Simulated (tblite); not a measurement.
Molecular dynamics, with input and output: C6H12

System: C6H12.
Method: GFN2-xTB Langevin dynamics, gas phase (tblite 0.8.0).

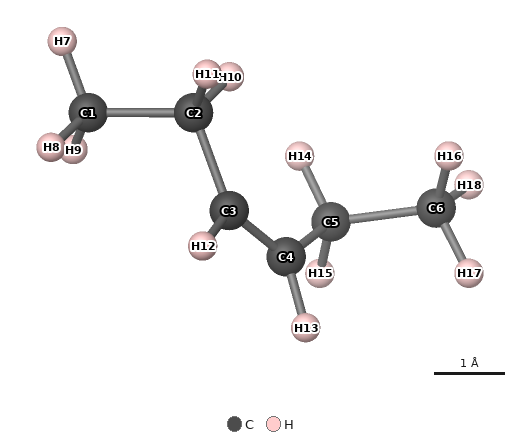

The structure as given in the input (ball-and-stick view, seen at a tilt; atoms are numbered from 1 in the order of the input).

### Input file
```
{"job": {"dt": 1.5, "steps": 5000, "equilibration": 400, "friction": 0.005, "h_mass": 4.0, "temperature": 500, "xc": "GFN2-xTB", "basis": "xTB", "kind": "md"}, "charge": 0, "multiplicity": 1}
C      2.685155     0.262684     0.152725
C      1.336051     0.753079    -0.374281
C      0.545581    -0.381559    -0.948530
C     -0.575931    -0.904732    -0.477658
C     -1.351536    -0.467960     0.726698
C     -2.666262     0.195003     0.312814
H      3.269028     1.094301     0.540996
H      3.253058    -0.217145    -0.641517
H      2.536867    -0.460230     0.951955
H      0.789110     1.245702     0.429141
H      1.510352     1.491722    -1.162069
H      0.984621    -0.814712    -1.839479
H     -1.028905    -1.728505    -1.016518
H     -0.772284     0.224499     1.337179
H     -1.574275    -1.347149     1.337847
H     -2.467983     1.084990    -0.280463
H     -3.265947    -0.488017    -0.285166
H     -3.241737     0.483298     1.189698
```

The first line tells a small driver script what to run in tblite; the rest is the geometry in Å.

Run as:
```bash
OMP_NUM_THREADS=1 python <driver script> task.json out
```

### Output
```
t/fs     T/K   E - E0/eV
     0.0    449.5    -0.0000
   337.5    552.0     0.7350
   675.0    497.9     0.9004
  1012.5    422.0     0.8939
  1350.0    433.1     1.1325
  1687.5    574.7     1.0875
  2025.0    375.6     0.8098
  2362.5    363.6     0.9431
  2700.0    499.8     0.8025
  3037.5    446.5     0.9664
  3375.0    445.0     0.8341
  3712.5    446.1     0.7697
  4050.0    467.2     1.1363
  4387.5    495.0     1.3056
  4725.0    395.4     1.1659
  5062.5    529.6     1.0257
  5400.0    597.5     1.4600
  5737.5    541.9     0.9368
  6075.0    426.9     1.1401
  6412.5    596.7     1.0467
  6750.0    514.2     1.3365
  7087.5    584.6     0.8728
  7425.0    514.7     0.9519
  7762.5    420.2     0.8122
  8100.0    389.1     0.7342
```

### Trajectory as extended XYZ (Å, eV, eV/Å), 6 of the 25 frames kept, from step=0 to step=5400
```
18
Properties=species:S:1:pos:R:3:forces:R:3 step=0 time_fs=0.0 energy=-515.32784 temperature=449.5
C     2.6852    0.2627    0.1527    0.0030  -0.0010   0.0010
C     1.3361    0.7531   -0.3743    0.0000  -0.0010   0.0000
C     0.5456   -0.3816   -0.9485   -0.0020   0.0010  -0.0010
C    -0.5759   -0.9047   -0.4777   -0.0010   0.0010   0.0010
C    -1.3515   -0.4680    0.7267   -0.0020   0.0000   0.0000
C    -2.6663    0.1950    0.3128    0.0000   0.0000  -0.0030
H     3.2690    1.0943    0.5410    0.0000   0.0010  -0.0010
H     3.2531   -0.2171   -0.6415    0.0010   0.0000   0.0000
H     2.5369   -0.4602    0.9520   -0.0010  -0.0010   0.0000
H     0.7891    1.2457    0.4291    0.0000   0.0010   0.0000
H     1.5104    1.4917   -1.1621    0.0000   0.0020   0.0000
H     0.9846   -0.8147   -1.8395    0.0010  -0.0010   0.0010
H    -1.0289   -1.7285   -1.0165    0.0010   0.0020   0.0000
H    -0.7723    0.2245    1.3372   -0.0010  -0.0020  -0.0020
H    -1.5743   -1.3471    1.3378    0.0000   0.0000   0.0020
H    -2.4680    1.0850   -0.2805    0.0000   0.0000  -0.0010
H    -3.2659   -0.4880   -0.2852    0.0010   0.0010   0.0020
H    -3.2417    0.4833    1.1897   -0.0010  -0.0020   0.0020
18
Properties=species:S:1:pos:R:3:forces:R:3 step=1125 time_fs=1687.5 energy=-514.24036 temperature=574.7
C     1.9089   -2.4330    2.8250    0.4100  -0.4580   0.4670
C     1.8366   -0.9122    2.5415    1.0140  -1.4350  -0.4180
C     0.5442   -0.4999    1.9614    0.2280  -1.0940  -1.8170
C    -0.0429    0.6615    1.8278   -2.5730   1.0310   0.1350
C     0.1622    1.9383    2.5561    1.1440   1.7700  -2.3990
C     0.6713    2.9975    1.4553    1.1100  -1.9950  -1.5360
H     2.9091   -2.6342    3.2342   -0.4020   0.1670   0.8390
H     2.0408   -3.0262    1.9109   -1.0720   0.3020  -0.1110
H     1.0953   -2.8424    3.4869    0.9300   0.4770  -0.7890
H     2.0676   -0.3372    3.4090    0.0630   0.3180   0.8550
H     2.7512   -0.8395    1.8865   -1.0840   0.7540  -0.0610
H     0.0800   -1.2266    1.2800    0.4740  -0.3070   0.4340
H    -0.9960    0.6702    1.2107    1.1250   0.0460   0.6480
H     0.9926    1.8383    3.2211    0.1000   0.0410   0.8460
H    -0.7321    2.4015    2.9425   -0.1670  -0.3970   0.5550
H     1.3819    2.3807    0.7617   -0.4490   1.0250   1.3700
H    -0.0892    3.2113    0.6591    0.2430   0.5270   1.4480
H     1.2644    3.8552    1.8659   -1.0950  -0.7710  -0.4670
18
Properties=species:S:1:pos:R:3:forces:R:3 step=2250 time_fs=3375.0 energy=-514.49370 temperature=445.0
C     0.1122   -0.7873    2.4758    1.2100   2.6810   0.6070
C     1.3570    0.2162    2.1756   -0.6330  -2.7940  -1.8280
C     0.9394    0.9593    0.9104    0.7950   0.4350   1.0340
C     0.4913    2.2085    0.9415   -0.1280   0.2670   0.3590
C     0.0481    3.1233    2.0812    2.9120  -0.6560   0.9300
C    -1.3970    3.1403    2.1558   -3.9590   0.2660  -0.9100
H     0.3542   -1.5238    3.2487   -0.2580   0.4030  -0.2870
H    -0.2736   -1.2221    1.5800    0.1940  -0.4370  -0.4190
H    -0.6104   -0.0021    2.7722   -0.1390  -1.0580   0.4220
H     1.6035    0.8128    3.0448   -0.1970   0.0800  -0.2030
H     2.2394   -0.4228    1.8758   -0.6240   0.6170   0.5540
H     1.1159    0.4784   -0.0772   -0.1550   0.2590   1.0600
H     0.2931    2.6242   -0.0091   -0.3510   0.6270  -0.9030
H     0.3182    4.1957    1.9239    0.5760  -0.8940   0.0080
H     0.5021    2.7496    3.0801   -0.5540   0.6500  -1.4200
H    -1.7971    3.6988    3.0387    0.3330  -0.4820  -0.7130
H    -1.8348    3.6250    1.2126    0.5600  -0.2150   1.1870
H    -1.8821    2.1460    2.1019    0.4170   0.2500   0.5230
18
Properties=species:S:1:pos:R:3:forces:R:3 step=3150 time_fs=4725.0 energy=-514.16192 temperature=395.4
C    -1.7469    3.9430    2.7696    0.8460  -0.3410   0.0100
C    -1.5546    2.4883    3.3997   -1.0170   2.3030  -0.2850
C    -0.4236    1.8974    2.6277    0.8980  -0.2180   1.2750
C     0.8536    2.1446    2.9615   -1.3840   2.2710  -0.0190
C     1.3968    3.3530    3.8009    0.8160  -1.4340  -2.0310
C     2.1457    4.3803    2.7878   -1.6960  -0.4700   2.1050
H    -1.8662    3.6910    1.7527   -0.6060   0.2120  -1.4620
H    -0.7974    4.5531    2.7508   -1.0720  -0.6840   0.6280
H    -2.5960    4.5564    3.1030    0.4370  -0.5300   0.1980
H    -1.4979    2.7164    4.4653    0.7940  -0.7680   0.0410
H    -2.4749    1.9178    3.2530    0.0390   0.1080  -0.1160
H    -0.6857    1.2015    1.8166    0.2150   0.2730   0.6340
H     1.5974    1.7798    2.3306    1.1900  -0.8660  -0.6900
H     2.0968    2.8459    4.4749   -0.1070   0.7320   0.2110
H     0.6204    3.9242    4.2569   -0.2790  -0.2340   0.7240
H     3.1651    4.6045    3.1652   -0.7780  -0.2720  -0.7740
H     2.0164    3.9685    1.7927    0.6910   0.2930   0.0260
H     1.4857    5.2778    2.8922    1.0130  -0.3740  -0.4760
18
Properties=species:S:1:pos:R:3:forces:R:3 step=4275 time_fs=6412.5 energy=-514.28115 temperature=596.7
C     0.2387    3.8811    2.2705    0.4910  -0.3290   0.6250
C    -0.5425    2.8901    3.1641   -0.3170  -0.4810   0.2400
C    -1.5973    2.2441    2.2346   -0.6110   1.2360   0.9050
C    -1.5849    1.0042    1.7874    0.2130  -2.5780   0.6130
C    -0.7758   -0.2920    2.3747   -0.9950   3.8580  -0.6760
C    -1.2046   -1.6006    1.8073    0.4710  -1.0180  -1.1070
H     0.5460    3.4196    1.3155   -0.0290   0.0590   0.6610
H     1.1139    4.3477    2.7698   -0.4400  -0.5660  -0.2180
H    -0.4328    4.6713    2.0458   -0.5470   0.7970  -0.3960
H     0.1369    2.1853    3.7034   -0.3740   0.0280  -1.0160
H    -1.0541    3.3670    4.0423    0.1970   0.1870  -1.0070
H    -2.4957    2.9715    1.9898    1.9980  -1.3780   0.0770
H    -2.3605    0.6025    1.1301    0.1300   0.5420   0.0730
H    -1.0213   -0.1937    3.4175   -0.3190  -0.4620   0.6500
H     0.2831   -0.0923    2.3699    0.4810  -0.0970  -0.6440
H    -1.2091   -1.7014    0.6520   -0.1640   0.5450   1.8460
H    -0.3957   -2.2801    2.1413   -0.8290  -0.2500  -0.1240
H    -2.1894   -1.8756    2.2312    0.6440  -0.0930  -0.5030
18
Properties=species:S:1:pos:R:3:forces:R:3 step=5400 time_fs=8100.0 energy=-514.59360 temperature=389.1
C     1.0014    1.6632    2.6656    1.2310  -0.9240  -1.2730
C     0.2258    0.4309    2.1437    0.7360  -0.3900   1.3590
C     0.9303   -0.4149    1.1107    0.3650  -0.1310   3.0660
C     0.7023   -0.4492   -0.1542   -0.6630  -0.4110  -1.8870
C    -0.2877    0.2614   -1.0163   -0.2600   0.1320   0.5110
C     0.4183    0.7819   -2.2217    1.8670   1.1720  -0.7210
H     0.3106    2.2702    3.1215   -1.7170   1.6890   0.8200
H     1.4210    2.1619    1.7865    0.1220   0.1050   0.3530
H     1.7592    1.5474    3.4423    0.2410  -0.7310  -0.4950
H     0.0309   -0.2036    3.0361   -0.0300   0.1060  -0.4960
H    -0.7314    0.8336    1.8289   -0.0530  -0.2890  -0.4990
H     1.6638   -1.1810    1.4611   -0.5610   0.9780   0.2340
H     1.2163   -1.2546   -0.6309    0.3670  -0.1680  -0.9040
H    -0.8725    0.9877   -0.4474    0.1790   0.1030  -0.2030
H    -0.9401   -0.5046   -1.3873   -0.7960  -0.4900  -0.0460
H     1.0095   -0.0416   -2.5982    0.6190  -0.1650   0.0030
H    -0.0844    1.1010   -3.1097   -1.3680   0.1930  -0.0950
H     1.0947    1.6503   -2.0210   -0.2800  -0.7770   0.2740
```

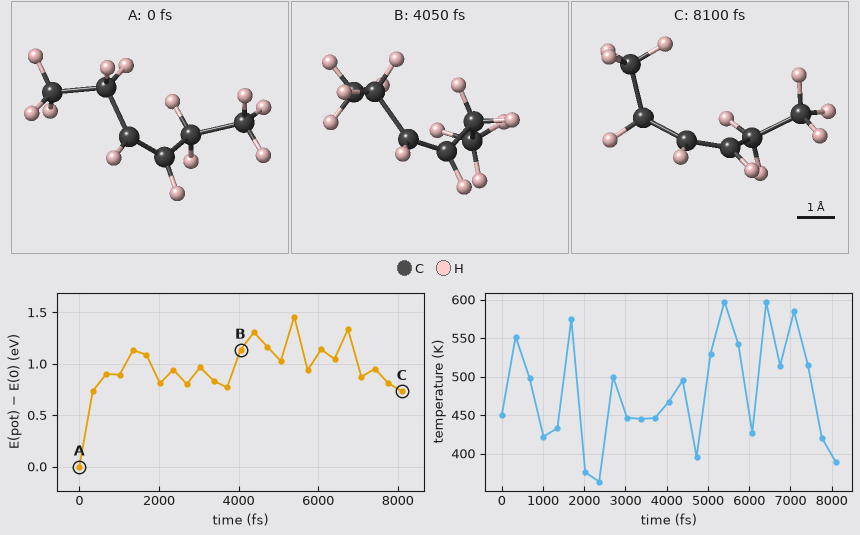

Frames of the molecular dynamics (ball-and-stick, seen at a tilt) above the curves, on which the letters mark them. The trajectory kept here has 25 frames over 8100 fs. The temperature starts at 450 K, ranges from 364 to 598 K and averages 498 K over the second half. The potential energy ends 0.734 eV above its first value. After an unweighted best fit of the last frame on the first, the root-mean-square displacement is 1.53 Å, and H11 has moved furthest (2.95 Å).

### Summary

```json
{"quantity": "outcome", "value": "finished"}
{"quantity": "mean temperature over the second half", "value": "498 K"}
{"quantity": "trajectory", "value": "25 frames kept, 8100 fs"}
{"quantity": "hardware", "value": "1 CPU thread, shared host"}
{"quantity": "wall time", "value": "30 s"}
{"quantity": "peak memory", "value": "0.44 GiB"}
```

Hardware used: one thread of AMD EPYC 7B13. The machine was shared with other jobs.
